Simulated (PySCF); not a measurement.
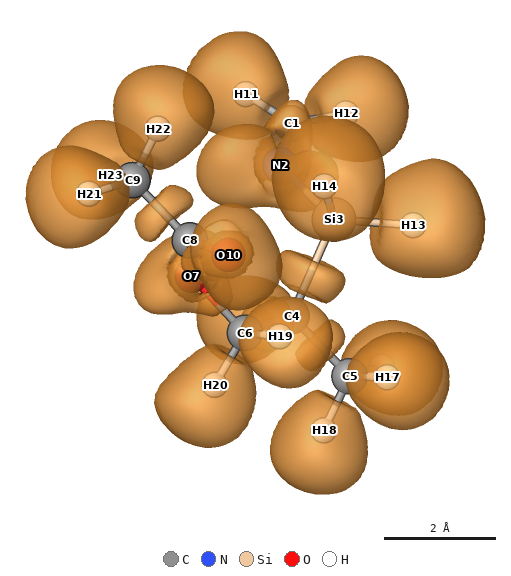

*C$_{6}$H$_{13}$NO$_{2}$Si. Isosurface of the ELF at 0.75 (orange), seen at an oblique angle. Core shells and regions of very low density are left out.*

Geometry: GFN2-xTB.

These are results of PySCF 2.14.0, PBE0/pcSseg-1, SCF density, gas phase, non-relativistic, not measurements.

```csv
atom,x (Å),y (Å),z (Å)
C,-2.8728,1.6477,0.9321
N,-1.7892,1.1655,0.5479
Si,-1.3232,0.0496,-0.6773
C,-0.3872,-1.3308,0.2679
C,-0.7836,-2.7302,-0.1877
C,1.1132,-1.1450,0.0863
O,1.4826,0.1717,0.4849
C,2.1284,0.9461,-0.3883
C,2.3735,2.3137,0.1941
O,2.4722,0.5949,-1.4870
H,-2.8793,2.3607,1.7536
H,-3.8485,1.4103,0.4993
H,-2.3783,-0.5866,-1.4821
H,-0.4701,0.8559,-1.5442
H,-0.5967,-1.2397,1.3380
H,-1.8447,-2.9004,-0.0229
H,-0.5759,-2.8617,-1.2475
H,-0.2269,-3.4884,0.3628
H,1.3997,-1.2944,-0.9600
H,1.6799,-1.8455,0.7117
H,3.4439,2.4602,0.3201
H,2.0099,3.0659,-0.5008
H,1.8684,2.4071,1.1494
```

What do the ELF domains correspond to?

At this value the surface marks out three regions between bonded C–C atoms (shared pairs), one region between bonded C–Si atoms (shared pairs), 13 regions around hydrogen nuclei, one region on N in which the atom's valence shell and bonds are merged and two regions on O in which the atom's valence shell and bonds are merged.

Values along some short contacts:
C–O (1.20 Å): the ELF peaks at about 0.85 between the atoms: a multiple bond. C–N (1.25 Å): the ELF peaks at about 0.90 between the atoms (a multiple bond).

The PBE0/pcSseg-1 NMR shielding run behind this (23 atoms in its input) took 80 s on one thread of Arm Neoverse V1, with a peak memory of 1.1 GiB. The host was shared with other jobs, which can slow a run.
